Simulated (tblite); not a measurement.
## Geometry relaxation of C5H11AlBF

- system: C5H11AlBF
- method: GFN2-xTB geometry optimisation, gas phase (tblite 0.8.0)

It belongs to a series of runs on one base structure; here: H on C replaced by BH2.

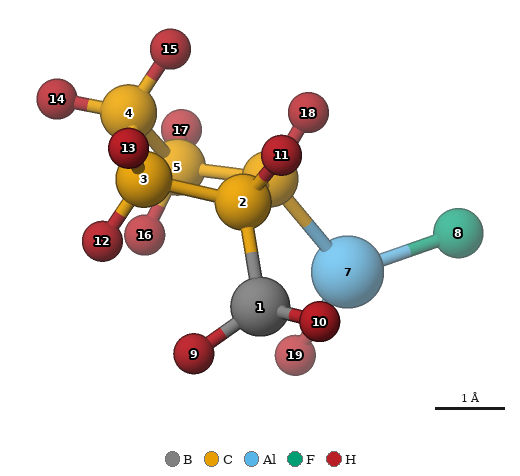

Figure 1. The structure as given in the input (ball-and-stick view, seen at a tilt; atoms are numbered from 1 in the order of the input). Sticks mark near contacts.

The input
```
{"job": {"kind": "relax", "xc": "GFN2-xTB", "basis": "xTB"}, "charge": 0, "multiplicity": 1}
B     -0.976500    -1.531300     0.957900
C     -0.427700    -0.046500     0.859600
C     -1.388600     0.800300     0.088000
C     -0.434500     1.709300    -0.682300
C      0.548700     0.644400    -1.152800
C      0.907900     0.037400     0.187700
Al     1.851300    -1.692600     0.022400
F      3.504500    -1.793600     0.777300
H     -1.893500    -1.809500     0.247700
H     -1.032200    -1.998100     2.057500
H     -0.337400     0.427900     1.868200
H     -1.915400     0.167500    -0.651000
H     -2.090900     1.365400     0.746200
H     -0.902500     2.261600    -1.488500
H      0.140700     2.359400     0.028000
H     -0.000500    -0.107800    -1.742300
H      1.416200     1.071300    -1.677300
H      1.537500     0.734100     0.797000
H      1.483100    -2.590000    -1.250700
```

The first line tells a small driver script what to run in tblite; the rest is the geometry in Å.

Machine: 1 CPU thread, shared host.

Command:
```bash
OMP_NUM_THREADS=1 python <driver script> task.json out
```

What the program printed
```
step      E/eV     max force
  0    -636.15752    2.910
  1    -636.55103    1.833
  2    -636.81402    1.311
  3    -636.90032    1.151
  4    -637.05434    0.579
  5    -637.07543    0.466
  6    -637.12168    0.356
  7    -637.13368    0.349
  8    -637.15894    0.434
  9    -637.17532    0.371
 10    -637.19687    0.327
 11    -637.21174    0.329
 12    -637.22479    0.336
 13    -637.23595    0.286
 14    -637.24729    0.323
 15    -637.25941    0.315
 16    -637.26984    0.282
 17    -637.27709    0.193
 18    -637.28290    0.185
 19    -637.28894    0.183
 20    -637.29641    0.300
 21    -637.30559    0.297
 22    -637.31520    0.244
 23    -637.32540    0.291
 24    -637.34020    0.338
 25    -637.36969    0.654
 26    -637.38349    1.086
 27    -637.42305    0.778
 28    -637.47707    0.674
 29    -637.53261    0.606
 30    -637.51519    0.920
 31    -637.56954    0.338
 32    -637.58508    0.324
 33    -637.60352    0.287
 34    -637.63135    0.379
 35    -637.64430    0.369
 36    -637.66036    0.227
 37    -637.66741    0.200
 38    -637.67202    0.164
 39    -637.67553    0.148
 40    -637.67903    0.133
 41    -637.68234    0.137
 42    -637.68599    0.176
 43    -637.68986    0.192
 44    -637.69331    0.153
 45    -637.69578    0.097
 46    -637.69756    0.083
 47    -637.69924    0.123
 48    -637.70122    0.145
 49    -637.70337    0.124
 50    -637.70530    0.081
 51    -637.70682    0.078
 52    -637.70810    0.082
 53    -637.70945    0.101
 54    -637.71115    0.094
 55    -637.71324    0.094
 56    -637.71573    0.113
 57    -637.71870    0.125
 58    -637.72216    0.133
 59    -637.72554    0.124
 60    -637.72837    0.114
 61    -637.73087    0.099
 62    -637.73331    0.110
 63    -637.73623    0.124
 64    -637.73941    0.183
 65    -637.74163    0.286
 66    -637.74551    0.119
 67    -637.74846    0.100
 68    -637.75130    0.103
 69    -637.75423    0.118
 70    -637.75633    0.117
 71    -637.75809    0.097
 72    -637.75954    0.084
 73    -637.76138    0.104
 74    -637.76368    0.108
 75    -637.76569    0.077
 76    -637.76717    0.091
 77    -637.76821    0.081
 78    -637.76891    0.123
 79    -637.76961    0.082
 80    -637.77037    0.055
 81    -637.77089    0.047
 82    -637.77144    0.053
 83    -637.77195    0.055
 84    -637.77261    0.065
 85    -637.77343    0.086
 86    -637.77420    0.071
 87    -637.77464    0.035
 88    -637.77488    0.025
 89    -637.77508    0.031
 90    -637.77529    0.038
 91    -637.77550    0.031
 92    -637.77566    0.024
 93    -637.77578    0.020
 94    -637.77590    0.025
 95    -637.77603    0.028
 96    -637.77615    0.027
 97    -637.77627    0.022
 98    -637.77639    0.025
 99    -637.77648    0.023
100    -637.77653    0.015
101    -637.77657    0.013
102    -637.77660    0.014
103    -637.77664    0.018
104    -637.77668    0.016
105    -637.77670    0.009
```

Trajectory as extended XYZ (Å, eV, eV/Å), 6 of the 106 frames kept, from step=0 to step=105
```
19
Properties=species:S:1:pos:R:3:forces:R:3 step=0 energy=-636.15752
B    -0.9765   -1.5313    0.9579   -1.3430   0.4150   1.1670
C    -0.4277   -0.0465    0.8596   -1.2790  -0.8290   2.4790
C    -1.3886    0.8003    0.0880   -0.8190   1.4210  -0.6920
C    -0.4345    1.7093   -0.6823    0.3340   0.0970   0.2060
C     0.5487    0.6444   -1.1528    0.2980   0.5060  -0.3390
C     0.9079    0.0374    0.1877    1.6020  -0.1890   0.0950
Al    1.8513   -1.6926    0.0224    2.5900  -0.2790  -0.0460
F     3.5045   -1.7936    0.7773   -2.3200  -0.1080  -0.9400
H    -1.8935   -1.8095    0.2477    0.8220  -0.3590  -0.0800
H    -1.0322   -1.9981    2.0575    0.5300  -0.2850  -0.5580
H    -0.3374    0.4279    1.8682   -0.0270  -0.5370  -0.3260
H    -1.9154    0.1675   -0.6510   -0.1980   0.6450   0.4400
H    -2.0909    1.3654    0.7462    0.3060  -0.5470  -0.6230
H    -0.9025    2.2616   -1.4885   -0.0040   0.2430   0.0260
H     0.1407    2.3594    0.0280   -0.7960  -0.0990  -0.7210
H    -0.0005   -0.1078   -1.7423    0.5130   0.3390  -0.1880
H     1.4162    1.0713   -1.6773   -0.2640  -0.3620  -0.0740
H     1.5375    0.7341    0.7970   -0.0480  -0.1520  -0.5060
H     1.4831   -2.5900   -1.2507    0.1050   0.0810   0.6790
19
Properties=species:S:1:pos:R:3:forces:R:3 step=21 energy=-637.30559
B    -1.0005   -1.5071    1.0508    0.1080   0.0160  -0.0490
C    -0.5925    0.0027    0.9596    0.0340  -0.0160  -0.0180
C    -1.4603    0.9549    0.1115    0.1430  -0.0640   0.0360
C    -0.4748    1.7436   -0.7504    0.0340  -0.0800  -0.0620
C     0.5753    0.6920   -1.0998   -0.0070  -0.0750   0.0310
C     0.8153   -0.0442    0.2361   -0.0490  -0.0780  -0.0030
Al    1.8668   -1.7533   -0.0625   -0.0010   0.2760   0.1110
F     3.3328   -2.0228    0.6546   -0.1310   0.0330   0.0450
H    -1.5863   -2.0357    0.1808    0.1230   0.0530   0.0660
H    -0.6878   -2.1064    2.0140    0.0280  -0.0470  -0.1260
H    -0.4399    0.4499    1.9429    0.0010   0.0460   0.0310
H    -2.1231    0.3773   -0.5389    0.0060   0.1120   0.1020
H    -2.0569    1.6025    0.7568   -0.0450  -0.0570  -0.1450
H    -0.9523    2.1639   -1.6361    0.0400   0.0710   0.0440
H    -0.0100    2.5490   -0.1727   -0.0930  -0.0550  -0.0690
H     0.1799    0.0099   -1.8590   -0.0230   0.0070   0.0600
H     1.5040    1.1172   -1.4933   -0.0400  -0.0020   0.0540
H     1.4820    0.5955    0.8430    0.0230  -0.0250   0.0150
H     1.6185   -2.7798   -1.1448   -0.1520  -0.1140  -0.1230
19
Properties=species:S:1:pos:R:3:forces:R:3 step=42 energy=-637.68599
B    -0.4809   -1.3809    0.8360    0.0240   0.0360   0.0180
C    -0.6469    0.1544    1.0608   -0.1640  -0.0350   0.0550
C    -1.5233    1.0170    0.1535   -0.0160  -0.0320  -0.0520
C    -0.5419    1.6954   -0.8065    0.0060   0.0050  -0.0120
C     0.5652    0.6575   -1.0073    0.0360   0.0380   0.0360
C     0.6947   -0.0401    0.3505   -0.0180  -0.0620   0.0060
Al    1.4809   -1.9686    0.0334   -0.0260   0.0620  -0.0260
F     2.9621   -2.0600    0.7521    0.0490  -0.1250   0.0210
H    -1.0122   -1.9173   -0.0847    0.0710   0.0730   0.0910
H    -0.1146   -2.0599    1.7680   -0.0250   0.0340  -0.0480
H    -0.5759    0.5607    2.0630    0.0580   0.0110   0.0470
H    -2.2184    0.3932   -0.4088   -0.0310   0.0120  -0.0250
H    -2.1036    1.7481    0.7204    0.0500  -0.0760  -0.0400
H    -1.0107    1.9877   -1.7443   -0.0200   0.0340  -0.0380
H    -0.1228    2.5902   -0.3409   -0.0060  -0.0170   0.0080
H     0.2865   -0.0498   -1.7973   -0.0300   0.0200   0.0910
H     1.5137    1.1150   -1.2934    0.0110   0.0120  -0.0740
H     1.5048    0.3594    0.9734   -0.0010   0.0060  -0.0270
H     1.3335   -2.7928   -1.2354    0.0320   0.0020  -0.0320
19
Properties=species:S:1:pos:R:3:forces:R:3 step=63 energy=-637.73623
B    -0.4256   -1.3445    0.9202    0.0180  -0.1020   0.0540
C    -0.6544    0.1831    1.0696    0.0580  -0.0730   0.0440
C    -1.5359    0.9827    0.1111    0.0180  -0.0760   0.0410
C    -0.5399    1.6927   -0.8044    0.0080   0.0180   0.0130
C     0.5455    0.6389   -1.0088   -0.0010  -0.0450   0.0310
C     0.7198    0.0093    0.3765   -0.0310   0.0350   0.1000
Al    1.4987   -1.9139   -0.0020   -0.0090  -0.0770  -0.0770
F     2.8170   -2.4926    0.8127   -0.0990   0.0600  -0.0440
H    -0.9055   -1.9334    0.0020   -0.0080   0.0430   0.0030
H    -0.0476   -1.9940    1.8564   -0.0230   0.0710   0.0040
H    -0.6009    0.6263    2.0600    0.0430   0.0460  -0.0600
H    -2.1628    0.3097   -0.4723   -0.0480   0.0010  -0.0680
H    -2.1846    1.6817    0.6370    0.0190   0.0090   0.0160
H    -0.9851    2.0483   -1.7322   -0.0040  -0.0380  -0.0480
H    -0.1092    2.5457   -0.2798    0.0030   0.1030   0.0080
H     0.1954   -0.1134   -1.7221    0.0150  -0.0290  -0.0560
H     1.4842    1.0525   -1.3820    0.0000   0.0200  -0.0320
H     1.4950    0.5037    0.9719   -0.0080  -0.0350   0.0430
H     1.3862   -2.4734   -1.4211    0.0500   0.0700   0.0300
19
Properties=species:S:1:pos:R:3:forces:R:3 step=84 energy=-637.77261
B    -0.3777   -1.3254    1.0264    0.0010  -0.0020   0.0110
C    -0.6500    0.2015    1.0899   -0.0140   0.0040  -0.0030
C    -1.5390    0.9475    0.0960    0.0020   0.0210  -0.0160
C    -0.5472    1.6583   -0.8270    0.0140   0.0050  -0.0030
C     0.5652    0.6232   -0.9758    0.0150   0.0120  -0.0160
C     0.7327    0.0341    0.4288    0.0280  -0.0440  -0.0380
Al    1.4432   -1.8762   -0.1214   -0.0160  -0.0260  -0.0160
F     2.5268   -2.7711    0.7417    0.0180  -0.0150   0.0000
H    -0.8485   -1.9622    0.1203   -0.0010   0.0150   0.0080
H    -0.0058   -1.8994    1.9952   -0.0030  -0.0300  -0.0120
H    -0.6063    0.6939    2.0555   -0.0080   0.0260   0.0130
H    -2.1462    0.2505   -0.4853    0.0130   0.0160   0.0270
H    -2.2063    1.6502    0.5952    0.0030  -0.0310  -0.0050
H    -0.9812    1.9615   -1.7802   -0.0140  -0.0440   0.0050
H    -0.1527    2.5496   -0.3339   -0.0080   0.0050   0.0060
H     0.2377   -0.1560   -1.6783    0.0220   0.0160   0.0060
H     1.4991    1.0444   -1.3543    0.0100   0.0070  -0.0110
H     1.5101    0.5196    1.0231   -0.0350   0.0350   0.0170
H     1.5362   -2.1348   -1.6233   -0.0280   0.0300   0.0270
19
Properties=species:S:1:pos:R:3:forces:R:3 step=105 energy=-637.77670
B    -0.3770   -1.3210    1.0345   -0.0020  -0.0030   0.0020
C    -0.6426    0.2064    1.0978    0.0040   0.0030  -0.0010
C    -1.5338    0.9418    0.0986    0.0010  -0.0050   0.0010
C    -0.5515    1.6469   -0.8385   -0.0060   0.0020   0.0030
C     0.5864    0.6359   -0.9645   -0.0040   0.0040   0.0020
C     0.7428    0.0392    0.4384    0.0000   0.0020  -0.0020
Al    1.4295   -1.8804   -0.1240   -0.0060   0.0040  -0.0020
F     2.5096   -2.8075    0.7102    0.0020  -0.0010  -0.0020
H    -0.8542   -1.9453    0.1237    0.0020  -0.0010   0.0010
H    -0.0067   -1.9128    1.9933    0.0010   0.0040   0.0020
H    -0.6015    0.7066    2.0603   -0.0020   0.0040  -0.0010
H    -2.1422    0.2368   -0.4702    0.0010  -0.0020   0.0020
H    -2.2023    1.6450    0.5944    0.0020  -0.0060  -0.0070
H    -0.9938    1.9052   -1.8006    0.0000   0.0010  -0.0010
H    -0.1830    2.5633   -0.3727    0.0060  -0.0020   0.0040
H     0.2919   -0.1450   -1.6787    0.0050   0.0060  -0.0030
H     1.5175    1.0811   -1.3229   -0.0020  -0.0050   0.0010
H     1.5095    0.5282    1.0432   -0.0010  -0.0030   0.0010
H     1.4916   -2.1153   -1.6298   -0.0020  -0.0030   0.0020
```

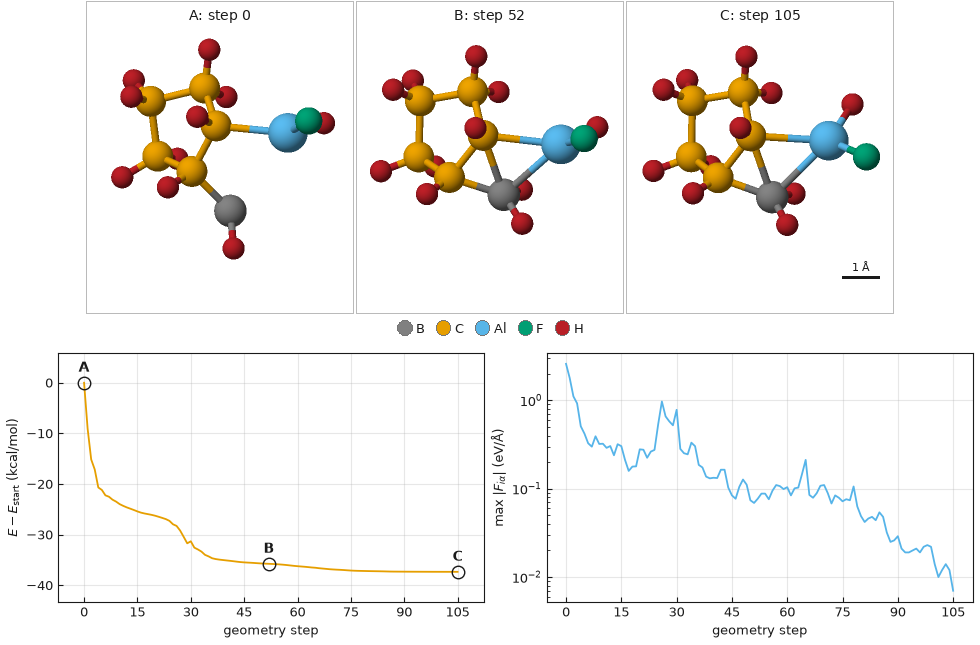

Figure 2. Frames of the relaxation (ball-and-stick view, seen at a tilt) above the curves, on which the letters mark them (steps are counted from 0).

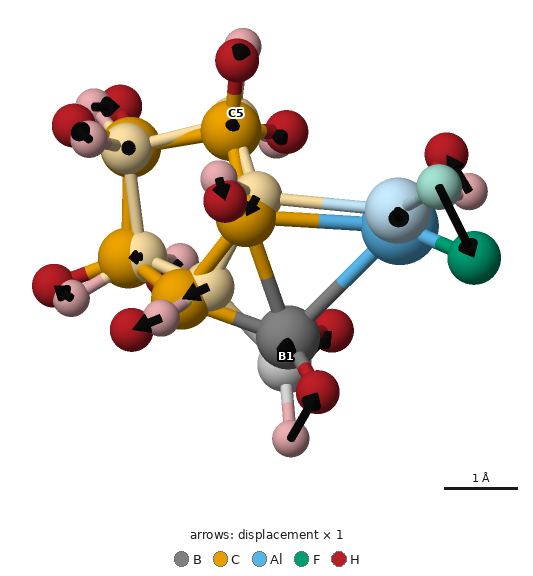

Figure 3. Start (faint) and end (solid) with the displacements as black arrows, at true length (ball-and-stick view, seen at a tilt). The two geometries are laid on each other by the best rigid fit. Over 105 geometry steps the energy falls by 37.3 kcal/mol. Largest force component: 2.6 eV/Å at the start, 0.007 eV/Å at the end. F8 moves most after the best rigid fit: 1.40 Å. Largest moves by element: F 1.40 Å, H 1.07 Å, B 0.63 Å, Al 0.47 Å, C 0.41 Å. Distances before and after: B1–Al7 2.983 → 2.218 Å, B1–C6 2.570 → 1.860 Å, Al7–F8 1.820 → 1.650 Å, C6–Al7 1.977 → 2.115 Å. New bonds form: B1–Al7 (2.98 → 2.22 Å), B1–C6 (2.57 → 1.86 Å). Among the angles that change: B1–C2–C6 112.9° → 73.9°, C5–C6–Al7 112.9° → 98.2°, B1–C2–C3 109.9° → 123.2°. (Atoms are counted from 1 in the order of the input.)

Key numbers

| quantity | value |
| --- | --- |
| outcome | converged |
| total energy | −637.7767 eV |
| wall time | 1.6 s |
| peak memory | 0.18 GiB |

Hardware used: one thread of Arm Neoverse N1. The machine was shared with other jobs.
